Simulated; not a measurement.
# TaSnI: what a guessed cell relaxes into, part 3 of 3

Where does this trial cell of TaSnI go when cell and atoms are let free?

DFT PBE, scalar-relativistic, plane waves, PAW. Earlier steps stand in the parts before.

### Step 4. Another rough relaxation

The end of the coarse run is made exact in the group found at a tolerance of 0.06 Å and reduced to its primitive cell.

File input.yaml:

```yaml
crystal:
  lattice:
    - [5.2286415999, 0.0, 0.0]
    - [-2.6143208, 4.5281364528, 0.0]
    - [0.0, 0.0, 3.3013025597]
  atoms:
    - { symbol: Ta, position: [0.0, 0.0, 0.0] }
    - { symbol: Sn, position: [0.6666666667, 0.3333333333, 0.0] }
    - { symbol: I, position: [0.3333333333, 0.6666666667, 0.0] }
basis:
  ecutwfc: 420
kpoints:
  mp_grid: { grid: [6, 6, 6] }
hamiltonian:
  xc: pbe
scf:
  occupations: { method: gaussian, width: 0.1 }
  lower_state_search: "off"
output:
  forces: true
  stress: true
  eigenvalues: true
relax:
  adjacent_minimum: "off"
  f_tol: 0.04
  max_steps: 70
  cell: { stress_tol: 0.4 }
```

The run is started by

```bash
dft run input.yaml --threads 1 --pin off --max-ram 2560MiB --backend cpu --events-out ev --progress --plain --runs-dir out
```

Standard output, cut to the lines that bear on the results:

```text
Warning: RAYON_NUM_THREADS=1 ignored (pool sized by the plan → 1); use --threads N
[...]
Pseudopotentials: kind: paw
Pseudopotential: Ta, paw, valence charge 13, recommended cutoff 420 eV (normal), Ta.paw
Pseudopotential: Sn, paw, valence charge 14, recommended cutoff 420 eV (normal), Sn.paw
Pseudopotential: I, paw, valence charge 17, recommended cutoff 420 eV (normal), I.paw
Functional definition: PBE
[...]
Crystal: 3 atoms, lattice volume = 78.162 Å³
[...]
  F+E_penalty+E_count = -23466.70572550 eV   max|allowed force component| = 3.392e-17 eV/Å   (the final SCF, on the basis selected at the relaxed cell)
  cell:  # Å, volume = 77.7103 Å³
    - [5.256110352285443, 2.9018939750883953e-11, 0.0]
    - [-2.6280551761678526, 4.5519250901590596, 0.0]
    - [0.0, 0.0, 3.2480222449157967]
  atoms:
    - { symbol: Ta, position: [2.6514347805931717e-34, 1.7013002717123144e-34, 0.0] }
    - { symbol: Sn, position: [0.6666666666666665, 0.33333333333333326, 0.0] }
    - { symbol: I, position: [0.33333333333333337, 0.6666666666666667, 0.0] }
```

Wall time 28 s (1 thread of Arm Neoverse V1, shared host); peak memory 0.36 GiB.

Step by step:

```csv
step,E - E(step 1) (eV/cell),largest force component (eV/Å),pressure (GPa),volume (Å³)
1,0.0000,0.0000,-0.12,78.16
2,-0.0032,0.0000,0.41,76.82
3,-0.0135,0.0000,-0.14,77.71
4,-0.0134,0.0000,-0.14,77.71
```

Step 1 is the start. Step 4 repeats the geometry before it on a plane-wave basis chosen anew for that cell, so its energy need not be comparable with the rows above.

|  | before | after | change |
| --- | --- | --- | --- |
| a (Å) | 5.229 | 5.256 | +0.5 % |
| b (Å) | 5.229 | 5.256 | +0.5 % |
| c (Å) | 3.301 | 3.248 | -1.6 % |
| volume (Å³/atom) | 26.05 | 25.90 | -0.6 % |
| shortest distance (Å) | 3.019 | 3.035 | +0.5 % |
| space group (0.01 Å) | P-6m2 | P-6m2 | same |

Forces and stress were held to the start's 12 operations: a distortion of lower symmetry was not tested.

### Step 5. Relaxation on the finer mesh

The end of the coarse run is made exact in the group found at a tolerance of 0.06 Å and reduced to its primitive cell.

File input.yaml:

```yaml
crystal:
  lattice:
    - [5.2561103523, 0.0, 0.0]
    - [-2.6280551761, 4.5519250902, 0.0]
    - [0.0, 0.0, 3.2480222449]
  atoms:
    - { symbol: Ta, position: [0.0, 0.0, 0.0] }
    - { symbol: Sn, position: [0.6666666667, 0.3333333333, 0.0] }
    - { symbol: I, position: [0.3333333333, 0.6666666667, 0.0] }
basis:
  ecutwfc: 420
kpoints:
  mp_grid: { grid: [12, 12, 14] }
hamiltonian:
  xc: pbe
scf:
  occupations: { method: gaussian, width: 0.1 }
output:
  forces: true
  stress: true
  eigenvalues: true
  write_density: true
  write_potential: true
  elf: true
  volumetric_format: npy
relax:
  adjacent_minimum: "off"
  f_tol: 0.01
  max_steps: 80
  cell: { stress_tol: 0.05 }
```

The run is started by

```bash
dft run input.yaml --threads 1 --pin off --max-ram 2560MiB --backend cpu --events-out ev --progress --plain --runs-dir out
```

Standard output, cut to the lines that bear on the results:

```text
Warning: RAYON_NUM_THREADS=1 ignored (pool sized by the plan → 1); use --threads N
[...]
[... 5 set-up lines as earlier in the session ...]
[...]
Crystal: 3 atoms, lattice volume = 77.710 Å³
[...]
  F+E_penalty+E_count = -23466.69938298 eV   max|allowed force component| = 1.542e-16 eV/Å   (the final SCF, on the basis selected at the relaxed cell)
  cell:  # Å, volume = 77.4688 Å³
    - [5.257138205119912, -2.887328469219652e-11, 0.0]
    - [-2.628569102534951, 4.552815236854007, 0.0]
    - [0.0, 0.0, 3.236663662298683]
  atoms:
    - { symbol: Ta, position: [4.415450798961781e-35, -9.402273183142259e-36, 0.0] }
    - { symbol: Sn, position: [0.6666666666666667, 0.33333333333333337, 0.0] }
    - { symbol: I, position: [0.33333333333333337, 0.6666666666666667, 0.0] }
```

Wall time 2.7 min (1 thread of Arm Neoverse V1, shared host); peak memory 0.54 GiB.

The steps of the relaxation:

| step | energy from step 1 (eV/cell) | largest force component (eV/Å) | pressure (GPa) | volume (Å³) |
| --- | --- | --- | --- | --- |
| 1 | 0.0000 | 0.0000 | -0.17 | 77.71 |
| 2 | -0.0002 | 0.0000 | 0.19 | 77.20 |
| 3 | -0.0005 | 0.0000 | -0.01 | 77.47 |
| 4 | -0.0005 | 0.0000 | -0.01 | 77.47 |

Step 1 is the start. Step 4 repeats the geometry before it on a plane-wave basis chosen anew for that cell, so its energy need not be comparable with the rows above.

|  | before | after | change |
| --- | --- | --- | --- |
| a (Å) | 5.256 | 5.257 | 0.0 % |
| b (Å) | 5.256 | 5.257 | 0.0 % |
| c (Å) | 3.248 | 3.237 | -0.3 % |
| volume (Å³/atom) | 25.90 | 25.82 | -0.3 % |
| shortest distance (Å) | 3.035 | 3.035 | 0.0 % |
| space group (0.01 Å) | P-6m2 | P-6m2 | same |

Forces and stress were held to the start's 12 operations: a distortion of lower symmetry was not tested.

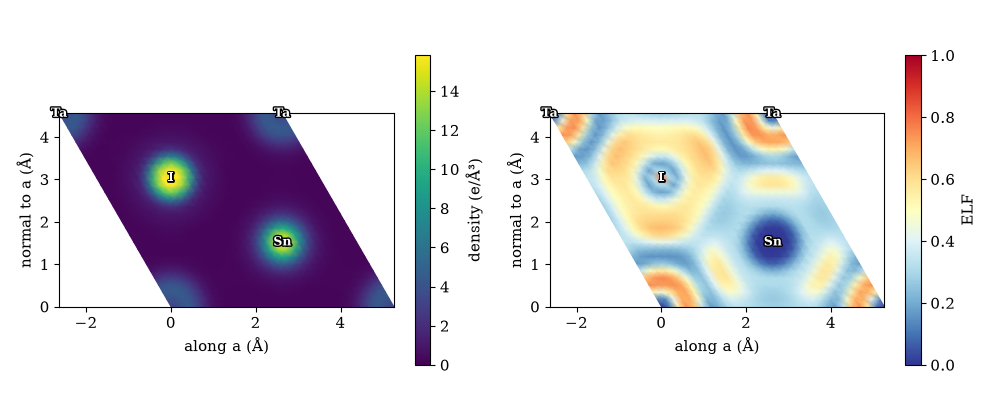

Density (left) and ELF (right) in a lattice plane of the grid's cell (edges 5.26 and 5.26 Å, at 0.000 of the third edge), which holds Ta and Sn and I. Only atoms in the plane are labelled; the density scale stops at 15.83 e/Å³. Both are smooth fields of the valence electrons: close to the nuclei they are not physical.

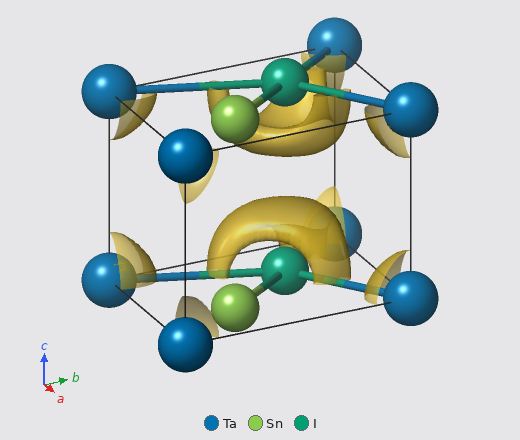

Surface of ELF = 0.63, drawn in one cell.

Maxima of ELF outside the ion cores: 0.70 beside I, off the lines to its neighbours, 1.2 Å from I; 0.58 on the Sn–Ta line, 1.4 Å from Sn.

### Step 6. Changed: lower_state_search off

File input.yaml:

```yaml
crystal:
  lattice:
    - [5.2571382051, 0.0, 0.0]
    - [-2.6285691025, 4.5528152369, 0.0]
    - [0.0, 0.0, 3.2366636623]
  atoms:
    - { symbol: Ta, position: [0.0, 0.0, 0.0] }
    - { symbol: Sn, position: [0.6666666667, 0.3333333333, 0.0] }
    - { symbol: I, position: [0.3333333333, 0.6666666667, 0.0] }
basis:
  ecutwfc: 420
kpoints:
  mp_grid: { grid: [12, 12, 14] }
hamiltonian:
  xc: pbe
scf:
  occupations: { method: gaussian, width: 0.1 }
  lower_state_search: "off"
output:
  forces: true
  eigenvalues: true
  stress: true
```

The run is started by

```bash
dft run input.yaml --threads 1 --pin off --max-ram 2560MiB --backend cpu --events-out ev --progress --plain --runs-dir out
```

Standard output, cut to the lines that bear on the results:

```text
Warning: RAYON_NUM_THREADS=1 ignored (pool sized by the plan → 1); use --threads N
[...]
[... 5 set-up lines as earlier in the session ...]
[...]
Crystal: 3 atoms, lattice volume = 77.469 Å³
[...]
Fermi energy:    12.492006 eV
[...]
--- Forces (eV/Å), atoms counted from 1 ---
  atom   1  Ta     0.00000000    -0.00000000     0.00000000
  atom   2  Sn    -0.00000000     0.00000000    -0.00000000
  atom   3  I      0.00000000    -0.00000000     0.00000000
[...]
--- Stress (GPa, compression-positive) ---
       -0.013645       0.000000      -0.000000
        0.000000      -0.013645      -0.000000
        0.000000      -0.000000      -0.010346
  P = ⅓ Tr σ = -0.0125 GPa (-0.125 kbar)
--- Band table (eV; the first three rows and the last of 152) ---
[... band rows left out ...]
[...]
```

Wall time 31 s (1 thread of Arm Neoverse V1, shared host); peak memory 0.51 GiB.

```tsv
run	ending	energy change	pressure (GPa)	gap (eV)	force (eV/Å)	cycles	time
step 5	converged	0	0.0	0.00	0.00	-	2.7 min
variant	converged	0.0 meV/atom	0.0	0.00	0.00	7	31 s
```

The changed input (search for lower states) leaves the energy the same to the digits printed.

### Step 7. Outcome

This closing draws on all 3 parts. Changes of volume or cell count from the first structure of part 1.

```
                              quantity                                                                       value
symmetry at the end (tolerance 0.05 Å)                                                 space group P-6m2 (No. 187)
                     conventional cell  a = 5.257 Å, b = 5.257 Å, c = 3.237 Å, α = 90.00°, β = 90.00°, γ = 120.00°
                                volume                                                               25.82 Å³/atom
     energy over the elements, grey Sn                                                               +0.89 eV/atom
                       gap on the mesh                                                                none (metal)
```

**Reading.** The symmetry goes from space group Amm2 (No. 38) to space group P-6m2 (No. 187), and the volume per atom shrinks by 22.6 % from the first guess. With a positive formation energy it can't be a ground state. No finished test with a distortion of lower symmetry is shown, so the end may be a saddle point. Spin-orbit coupling is left out for I, Ta.
